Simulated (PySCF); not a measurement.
## Run report: ZnHF (charge +2), interaction-energy calculation

The run: interaction-energy calculation of ZnHF, charge +2. Method and program: PBE0-D3(BJ)/def2-TZVPD interaction energy, counterpoise and uncorrected, gas phase (PySCF 2.14.0).

The run did not end well. The geometry comes from this level: PBE0-D3(BJ)/def2-TZVPD.

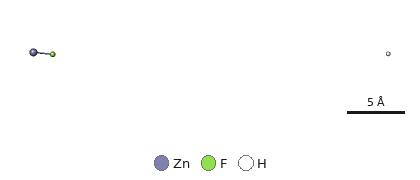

The structure (ball-and-stick view, seen on its broad side). Sticks mark near contacts.

Outcome

- outcome: not converged
- hardware: 1 CPU thread, shared host
- wall time: 4.8 s
- peak memory: 0.4 GiB

The run did not converge. At least one of its steps failed, so the values that rest on that step are not results. Checks after the run noted: the SCF of a part did not converge.

The input
```
{"job": {"kind": "inter", "xc": "PBE0", "basis": "def2-TZVPD", "disp": "d3bj"}, "charge": 2, "multiplicity": 1, "parts": [{"atoms": "0-0", "charge": 2, "multiplicity": 1}, {"atoms": "1-2", "charge": 0, "multiplicity": 1}]}
Zn     7.252828    -1.220567    -6.009071
F      5.940592    -1.140358    -4.909233
H    -18.280431     1.639005    11.895297
```

The first line tells a small driver script what to run in PySCF; the rest is the geometry in Å.

Launched with:
```bash
OMP_NUM_THREADS=1 python <driver script> task.json out
```

Log
```
part 1, own basis, geometry of the cluster
coarse grid: 7440 points
cycle   1  E = -1778.0750441501  dE =  6.412e-01  |g| = 8.518e-01  |ddm| = 1.630e+00
cycle   2  E = -1778.0048256016  dE =  7.022e-02  |g| = 1.532e+00  |ddm| = 4.978e-01
cycle   3  E = -1778.1465914846  dE = -1.418e-01  |g| = 1.597e-01  |ddm| = 2.731e-01
cycle   4  E = -1778.1483677572  dE = -1.776e-03  |g| = 9.202e-04  |ddm| = 3.582e-02
cycle   5  E = -1778.1483679093  dE = -1.521e-07  |g| = 2.342e-05  |ddm| = 7.666e-04
final grid: 13040 points
cycle   6  E = -1778.1483509987  dE = -2.372e-10  |g| = 2.518e-06  |ddm| = 2.940e-05
converged SCF energy = -1778.1483509987

part 2, own basis, geometry of the cluster
coarse grid: 1712 points
cycle   1  E = -99.6659013084  dE =  3.195e-01  |g| = 8.599e-01  |ddm| = 5.502e-01
cycle   2  E = -84.5387484416  dE =  1.513e+01  |g| = 2.701e+00  |ddm| = 3.415e+00
cycle   3  E = -99.6481206835  dE = -1.511e+01  |g| = 9.278e-01  |ddm| = 3.420e+00
cycle   4  E = -99.0211692323  dE =  6.270e-01  |g| = 1.333e+00  |ddm| = 1.413e+00
cycle   5  E = -99.1353932778  dE = -1.142e-01  |g| = 1.141e+00  |ddm| = 1.880e-01
cycle   6  E = -99.6916053752  dE = -5.562e-01  |g| = 7.801e-01  |ddm| = 1.394e+00
cycle   7  E = -99.7242058984  dE = -3.260e-02  |g| = 6.598e-01  |ddm| = 6.236e-02
cycle   8  E = -84.8804404033  dE =  1.484e+01  |g| = 2.303e+00  |ddm| = 3.394e+00
cycle   9  E = -84.8754840410  dE =  4.956e-03  |g| = 2.308e+00  |ddm| = 2.754e+00
cycle  10  E = -84.8482381531  dE =  2.725e-02  |g| = 2.336e+00  |ddm| = 2.753e+00
cycle  11  E = -84.8661699680  dE = -1.793e-02  |g| = 2.316e+00  |ddm| = 2.752e+00
...
cycle 183  E = -99.3284816215  dE =  3.099e-02  |g| = 1.682e+00  |ddm| = 2.912e-02
cycle 184  E = -99.3290026056  dE = -5.210e-04  |g| = 1.676e+00  |ddm| = 5.155e-03
cycle 185  E = -99.3157162416  dE =  1.329e-02  |g| = 1.697e+00  |ddm| = 1.434e-02
cycle 186  E = -99.3149580355  dE =  7.582e-04  |g| = 1.697e+00  |ddm| = 2.355e-03
cycle 187  E = -99.2828479231  dE =  3.211e-02  |g| = 1.745e+00  |ddm| = 3.538e-02
cycle 188  E = -99.6095499316  dE = -3.267e-01  |g| = 1.039e+00  |ddm| = 3.583e-01
cycle 189  E = -98.9571852966  dE =  6.524e-01  |g| = 1.463e+00  |ddm| = 1.443e+00
cycle 190  E = -99.0078835515  dE = -5.070e-02  |g| = 1.365e+00  |ddm| = 1.164e-01
not converged; second-order solver
second-order solver failed: KeyError
SCF not converged, last energy = -99.0078835515

part 1, own basis, relaxed alone: E = -1778.1483509987 (as before)

part 2, own basis, relaxed alone
coarse grid: 1712 points
cycle   1  E = -100.3539764791  dE = -3.655e-02  |g| = 4.958e-01  |ddm| = 6.250e-01
cycle   2  E = -100.3143376923  dE =  3.964e-02  |g| = 7.435e-01  |ddm| = 5.128e-01
cycle   3  E = -100.3937298914  dE = -7.939e-02  |g| = 2.286e-02  |ddm| = 2.894e-01
cycle   4  E = -100.3938056179  dE = -7.573e-05  |g| = 4.215e-03  |ddm| = 9.797e-03
cycle   5  E = -100.3938076123  dE = -1.994e-06  |g| = 3.558e-04  |ddm| = 1.250e-03
final grid: 16976 points
cycle   6  E = -100.3948398353  dE = -1.851e-05  |g| = 3.943e-03  |ddm| = 7.331e-03
cycle   7  E = -100.3948379637  dE =  1.872e-06  |g| = 5.421e-03  |ddm| = 3.308e-03
cycle   8  E = -100.3948419384  dE = -3.975e-06  |g| = 1.008e-04  |ddm| = 1.985e-03
cycle   9  E = -100.3948419397  dE = -1.318e-09  |g| = 1.803e-05  |ddm| = 3.976e-05
cycle  10  E = -100.3948419398  dE = -4.903e-11  |g| = 3.044e-06  |ddm| = 1.034e-05
converged SCF energy = -100.3948419398
```

Hardware used: one thread of Arm Neoverse N1. The machine was shared with other jobs.
